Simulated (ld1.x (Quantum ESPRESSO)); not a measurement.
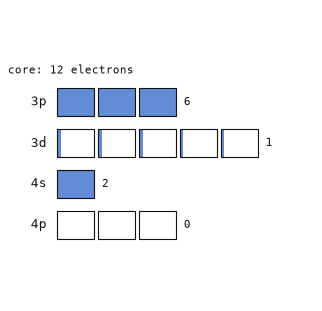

The valence shells of the reference configuration: a box for each of the 2l + 1 orbitals, shaded by the share of the shell that is filled, with the electron count at the right.

# Sc: pseudopotential generation (part 1 of 2)

System: scandium (Sc, Z = 21), core [Ne] 3s2, reference valence 3p6 3d1 4s2 4p0, valence charge 9.
Method: PAW potential, PBE, scalar-relativistic, made with ld1.x (Quantum ESPRESSO) 7.5.

Log:
```
     Program LD1 v.7.5
     --------------------------- All-electron run ----------------------------

     Sc
     scalar relativistic calculation

     atomic number is 21.00
     dft =PBE   lsd =0 sic =0 latt =0  beta=0.20 tr2=1.0E-14
     Exchange-correlation= PBE
                           (   1   4   3   4   0   0   0)
     mesh =1173 r(mesh) = 100.03074 a.u. xmin = -7.00 dx = 0.01250
     1 Ry =  13.60569312 eV, c = 137.03599908

     n l     nl                  e(Ry)          e(Ha)          e(eV)
     1 0     1S 1( 2.00)      -323.1935      -161.5967     -4397.2714
     2 0     2S 1( 2.00)       -34.8626       -17.4313      -474.3293
     2 1     2P 1( 6.00)       -28.5366       -14.2683      -388.2602
     3 0     3S 1( 2.00)        -4.0453        -2.0226       -55.0389
     3 1     3P 1( 6.00)        -2.4714        -1.2357       -33.6245
     3 2     3D 1( 1.00)        -0.2376        -0.1188        -3.2333
     4 0     4S 1( 2.00)        -0.3074        -0.1537        -4.1829
     4 1     4P 1( 0.00)        -0.1078        -0.0539        -1.4672

     final scf error:  6.8E-15 reached in  24 iterations

     Etot =   -1528.114898 Ry,    -764.057449 Ha,  -20791.062353 eV

     Ekin =    1539.719939 Ry,     769.859969 Ha,   20948.956985 eV
     Encl =   -3630.004249 Ry,   -1815.002125 Ha,  -49388.723849 eV
     Eh   =     639.917212 Ry,     319.958606 Ha,    8706.517205 eV
     Exc  =     -77.747799 Ry,     -38.873899 Ha,   -1057.812693 eV

     normalization and overlap integrals

     s(1S/1S) =  1.000000  <r> =   0.0730  <r2> =    0.0072  r(max) =   0.0476
     s(2S/2S) =  1.000000  <r> =   0.3435  <r2> =    0.1396  r(max) =   0.2845
     s(2P/2P) =  1.000000  <r> =   0.3077  <r2> =    0.1170  r(max) =   0.2329
     s(3S/3S) =  1.000000  <r> =   1.0748  <r2> =    1.3329  r(max) =   0.9213
     s(3P/3P) =  1.000000  <r> =   1.1685  <r2> =    1.6103  r(max) =   0.9685
     s(3D/3D) =  1.000000  <r> =   1.8688  <r2> =    4.8199  r(max) =   1.0974
     s(4S/4S) =  1.000000  <r> =   3.7207  <r2> =   15.9307  r(max) =   3.1361
     s(4P/4P) =  1.000000  <r> =   5.0669  <r2> =   30.1083  r(max) =   4.0268

     ------------------------ End of All-electron run ------------------------

     --------------------- Generating PAW atomic setup --------------------

      Generating local potential from pseudized AE potential:
      Matching radius rcloc =   1.7500

      Local pseudo, rcloc= 1.743 Estimated cut-off energy=     8.13 Ry

      Computing core charge for PAW:

       r > 0.59 : true rho core
       r < 0.59 : rho core = a sin(br)/r    a=  14.02  b=   4.36

      Integrated core pseudo-charge :   4.25
      Wfc-us  4S rcutus= 3.423  Estimated cut-off energy=     3.91 Ry
      Wfc-us  4S rcutus= 3.423  Estimated cut-off energy=    10.44 Ry
      Wfc-us  3P rcutus= 2.238  Estimated cut-off energy=    17.22 Ry
      Wfc-us  4P rcutus= 2.238  Estimated cut-off energy=    32.71 Ry
      Wfc-us  3D rcutus= 2.183  Estimated cut-off energy=    24.12 Ry
      Wfc-us  3D rcutus= 2.183  Estimated cut-off energy=    26.37 Ry

     Required augmentation: BG   radius:    1.700000
     Message from routine us2paw:
     WARNING: using Bloechl style augmentation functions is not a good idea, as analytical overlap are not implemented in pwscf: use BESSEL or GAUSS instead.
     Message from routine us2paw:
     WARNING: using Bloechl style augmentation functions is not a good idea, as analytical overlap are not implemented in pwscf: use BESSEL or GAUSS instead.
     Message from routine us2paw:
     WARNING: using Bloechl style augmentation functions is not a good idea, as analytical overlap are not implemented in pwscf: use BESSEL or GAUSS instead.
     Message from routine us2paw:
     WARNING: using Bloechl style augmentation functions is not a good idea, as analytical overlap are not implemented in pwscf: use BESSEL or GAUSS instead.
     Message from routine us2paw:
     WARNING: using Bloechl style augmentation functions is not a good idea, as analytical overlap are not implemented in pwscf: use BESSEL or GAUSS instead.
     Message from routine us2paw:
     WARNING: using Bloechl style augmentation functions is not a good idea, as analytical overlap are not implemented in pwscf: use BESSEL or GAUSS instead.
     Message from routine us2paw:
     WARNING: using Bloechl style augmentation functions is not a good idea, as analytical overlap are not implemented in pwscf: use BESSEL or GAUSS instead.
     Message from routine us2paw:
     WARNING: using Bloechl style augmentation functions is not a good idea, as analytical overlap are not implemented in pwscf: use BESSEL or GAUSS instead.
     Message from routine us2paw:
     WARNING: using Bloechl style augmentation functions is not a good idea, as analytical overlap are not implemented in pwscf: use BESSEL or GAUSS instead.
     Message from routine us2paw:
     WARNING: using Bloechl style augmentation functions is not a good idea, as analytical overlap are not implemented in pwscf: use BESSEL or GAUSS instead.
     Message from routine us2paw:
     WARNING: using Bloechl style augmentation functions is not a good idea, as analytical overlap are not implemented in pwscf: use BESSEL or GAUSS instead.
     Message from routine us2paw:
     WARNING: using Bloechl style augmentation functions is not a good idea, as analytical overlap are not implemented in pwscf: use BESSEL or GAUSS instead.
     Message from routine us2paw:
     WARNING: using Bloechl style augmentation functions is not a good idea, as analytical overlap are not implemented in pwscf: use BESSEL or GAUSS instead.
     Message from routine us2paw:
     WARNING: using Bloechl style augmentation functions is not a good idea, as analytical overlap are not implemented in pwscf: use BESSEL or GAUSS instead.
     Message from routine us2paw:
     WARNING: using Bloechl style augmentation functions is not a good idea, as analytical overlap are not implemented in pwscf: use BESSEL or GAUSS instead.
     Message from routine us2paw:
     WARNING: using Bloechl style augmentation functions is not a good idea, as analytical overlap are not implemented in pwscf: use BESSEL or GAUSS instead.
     Message from routine us2paw:
     WARNING: using Bloechl style augmentation functions is not a good idea, as analytical overlap are not implemented in pwscf: use BESSEL or GAUSS instead.
     Message from routine us2paw:
     WARNING: using Bloechl style augmentation functions is not a good idea, as analytical overlap are not implemented in pwscf: use BESSEL or GAUSS instead.
     Message from routine us2paw:
     WARNING: using Bloechl style augmentation functions is not a good idea, as analytical overlap are not implemented in pwscf: use BESSEL or GAUSS instead.
     Message from routine us2paw:
     WARNING: using Bloechl style augmentation functions is not a good idea, as analytical overlap are not implemented in pwscf: use BESSEL or GAUSS instead.
     Message from routine us2paw:
     WARNING: using Bloechl style augmentation functions is not a good idea, as analytical overlap are not implemented in pwscf: use BESSEL or GAUSS instead.
     Message from routine us2paw:
     WARNING: using Bloechl style augmentation functions is not a good idea, as analytical overlap are not implemented in pwscf: use BESSEL or GAUSS instead.
     Message from routine us2paw:
     WARNING: using Bloechl style augmentation functions is not a good idea, as analytical overlap are not implemented in pwscf: use BESSEL or GAUSS instead.
     Message from routine us2paw:
     WARNING: using Bloechl style augmentation functions is not a good idea, as analytical overlap are not implemented in pwscf: use BESSEL or GAUSS instead.
     Message from routine us2paw:
     WARNING: using Bloechl style augmentation functions is not a good idea, as analytical overlap are not implemented in pwscf: use BESSEL or GAUSS instead.
     Message from routine us2paw:
     WARNING: using Bloechl style augmentation functions is not a good idea, as analytical overlap are not implemented in pwscf: use BESSEL or GAUSS instead.
     Gaussians generated with zeta:    10.706369

     Estimated PAW energy = -125.030059 Ryd

     The PAW screened D coefficients
     0.79840     0.28206     0.00000     0.00000     0.00000     0.00000
     0.28206     0.41819     0.00000     0.00000     0.00000     0.00000
     0.00000     0.00000    -1.66668     0.22817     0.00000     0.00000
     0.00000     0.00000     0.22817    -0.12033     0.00000     0.00000
     0.00000     0.00000     0.00000     0.00000    -0.51029     0.21410
     0.00000     0.00000     0.00000     0.00000     0.21410     0.74141

     The PAW descreened D coefficients (US)
    -2.32898     0.19582     0.00000     0.00000     0.00000     0.00000
     0.19582     1.91031     0.00000     0.00000     0.00000     0.00000
     0.00000     0.00000     7.91024    -1.76679     0.00000     0.00000
     0.00000     0.00000    -1.76679    -2.91796     0.00000     0.00000
     0.00000     0.00000     0.00000     0.00000     5.40416     4.12746
     0.00000     0.00000     0.00000     0.00000     4.12746     1.88791

     ------------------- End of pseudopotential generation -------------------

     --------------------------- All-electron run ----------------------------

     Sc
     scalar relativistic calculation

     atomic number is 21.00
     dft = SLA  PW   PBX  PBC   lsd =0 sic =0 latt =0  beta=0.20 tr2=1.0E-14
     Exchange-correlation=  SLA  PW   PBX  PBC
                           (   1   4   3   4   0   0   0)
     mesh =1173 r(mesh) = 100.03074 a.u. xmin = -7.00 dx = 0.01250
     1 Ry =  13.60569312 eV, c = 137.03599908

     n l     nl                  e(Ry)          e(Ha)          e(eV)
     1 0     1S 1( 2.00)      -323.1935      -161.5967     -4397.2714
     2 0     2S 1( 2.00)       -34.8626       -17.4313      -474.3293
     2 1     2P 1( 6.00)       -28.5366       -14.2683      -388.2602
     3 0     3S 1( 2.00)        -4.0453        -2.0226       -55.0389
     3 1     3P 1( 6.00)        -2.4714        -1.2357       -33.6245
     3 2     3D 1( 1.00)        -0.2376        -0.1188        -3.2333
     4 0     4S 1( 2.00)        -0.3074        -0.1537        -4.1829
     4 1     4P 1( 0.00)        -0.1078        -0.0539        -1.4672

     final scf error:  6.8E-15 reached in  24 iterations

     Etot =   -1528.114898 Ry,    -764.057449 Ha,  -20791.062353 eV

     Ekin =    1539.719939 Ry,     769.859969 Ha,   20948.956985 eV
     Encl =   -3630.004249 Ry,   -1815.002125 Ha,  -49388.723849 eV
     Eh   =     639.917212 Ry,     319.958606 Ha,    8706.517205 eV
     Exc  =     -77.747799 Ry,     -38.873899 Ha,   -1057.812693 eV

     normalization and overlap integrals

     s(1S/1S) =  1.000000  <r> =   0.0730  <r2> =    0.0072  r(max) =   0.0476
     s(2S/2S) =  1.000000  <r> =   0.3435  <r2> =    0.1396  r(max) =   0.2845
     s(2P/2P) =  1.000000  <r> =   0.3077  <r2> =    0.1170  r(max) =   0.2329
     s(3S/3S) =  1.000000  <r> =   1.0748  <r2> =    1.3329  r(max) =   0.9213
     s(3P/3P) =  1.000000  <r> =   1.1685  <r2> =    1.6103  r(max) =   0.9685
     s(3D/3D) =  1.000000  <r> =   1.8688  <r2> =    4.8199  r(max) =   1.0974
     s(4S/4S) =  1.000000  <r> =   3.7207  <r2> =   15.9307  r(max) =   3.1361
     s(4P/4P) =  1.000000  <r> =   5.0669  <r2> =   30.1083  r(max) =   4.0268

     ------------------------ End of All-electron run ------------------------

     Computing logarithmic derivative in   3.71265
     Computing logarithmic derivative in   3.71265
     Computing the partial wave expansion
     R is outside the sphere for l=    0 j= 0.00
     R is outside the sphere for l=    0 j= 0.00
     R is outside the sphere for l=    1 j= 0.00
     R is outside the sphere for l=    1 j= 0.00
     R is outside the sphere for l=    2 j= 0.00
     R is outside the sphere for l=    2 j= 0.00

     ---------------------- Testing the pseudopotential ----------------------

     Sc
     scalar relativistic calculation

     atomic number is 21.00   valence charge is  9.00
     dft = SLA  PW   PBX  PBC   lsd =0 sic =0 latt =0  beta=0.20 tr2=1.0E-14
     mesh =1173 r(mesh) = 100.03074 xmin = -7.00 dx = 0.01250

     n l     nl             e AE (Ry)        e PS (Ry)    De AE-PS (Ry)
     2 1     3P   1( 6.00)       -2.47136       -2.47136       -0.00000
     3 2     3D   1( 1.00)       -0.23765       -0.23765        0.00000
     1 0     4S   1( 2.00)       -0.30744       -0.30744       -0.00000
     3 1     4P   1( 0.00)       -0.10784       -0.10784       -0.00000

     eps = 8.7E-15  iter =  7

     Etot =   -1528.114898 Ry,    -764.057449 Ha,  -20791.062353 eV
     Etotps =  -125.030054 Ry,     -62.515027 Ha,   -1701.120544 eV

     Ekin =      82.209372 Ry,      41.104686 Ha,    1118.515491 eV
     Encl =    -174.919867 Ry,     -87.459933 Ha,   -2379.906029 eV
     Ehrt =      45.428238 Ry,      22.714119 Ha,     618.082660 eV
     Ecxc =     -77.747797 Ry,     -38.873898 Ha,   -1057.812665 eV

     ---------------------- End of pseudopotential test ----------------------
```

Output of the test run (extracts):
```
     ---------------------- Testing the pseudopotential ----------------------

     Sc
     scalar relativistic calculation

     atomic number is 21.00   valence charge is  9.00
     dft =SLA  PW   PBX  PBC   lsd =0 sic =0 latt =0  beta=0.20 tr2=1.0E-14
     mesh =1173 r(mesh) = 100.03074 xmin = -7.00 dx = 0.01250

     n l     nl             e AE (Ry)        e PS (Ry)    De AE-PS (Ry)
     2 1     3P   1( 6.00)       -2.47136       -2.47136       -0.00000
     3 2     3D   1( 1.00)       -0.23765       -0.23765        0.00000
     1 0     4S   1( 2.00)       -0.30744       -0.30744       -0.00000
     3 1     4P   1( 0.00)       -0.10784       -0.10784       -0.00000

     eps = 9.0E-15  iter =  7

     Etot =   -1528.114898 Ry,    -764.057449 Ha,  -20791.062354 eV
     Etotps =  -125.030054 Ry,     -62.515027 Ha,   -1701.120544 eV

     Ekin =      82.209372 Ry,      41.104686 Ha,    1118.515491 eV
     Encl =    -174.919867 Ry,     -87.459933 Ha,   -2379.906029 eV
     Ehrt =      45.428238 Ry,      22.714119 Ha,     618.082660 eV
     Ecxc =     -77.747797 Ry,     -38.873898 Ha,   -1057.812665 eV

     ---------------------- End of pseudopotential test ----------------------

     ---------------------- Testing the pseudopotential ----------------------

     Sc
     scalar relativistic calculation

     atomic number is 21.00   valence charge is  9.00
     dft =SLA  PW   PBX  PBC   lsd =0 sic =0 latt =0  beta=0.20 tr2=1.0E-14
     mesh =1173 r(mesh) = 100.03074 xmin = -7.00 dx = 0.01250

     n l     nl             e AE (Ry)        e PS (Ry)    De AE-PS (Ry)
     2 1     3P   1( 6.00)       -2.98553       -2.97684       -0.00869  !
     3 2     3D   1( 1.00)       -0.73259       -0.72853       -0.00406
     1 0     4S   1( 1.00)       -0.71496       -0.70695       -0.00800  !
     3 1     4P   1( 0.00)       -0.46454       -0.46453       -0.00001

     eps = 9.3E-15  iter = 26

     Etot =   -1527.608007 Ry,    -763.804003 Ha,  -20784.165754 eV
     Etotps =  -124.525320 Ry,     -62.262660 Ha,   -1694.253289 eV
     dEtot_ae =       0.506891 Ry
     dEtot_ps =       0.504734 Ry,   Delta E=       0.002157 Ry

     Ekin =      83.011938 Ry,      41.505969 Ha,    1129.434951 eV
     Encl =    -171.222984 Ry,     -85.611492 Ha,   -2329.607373 eV
     Ehrt =      41.215888 Ry,      20.607944 Ha,     560.770721 eV
     Ecxc =     -77.530162 Ry,     -38.765081 Ha,   -1054.851587 eV

     ---------------------- End of pseudopotential test ----------------------
```

(Continued in part 2.) Outcome of the run: generated, but the overlap operator is not positive, so unusable.

The run behind this needed 1.6 s (wall time) on one thread (processor not recorded).
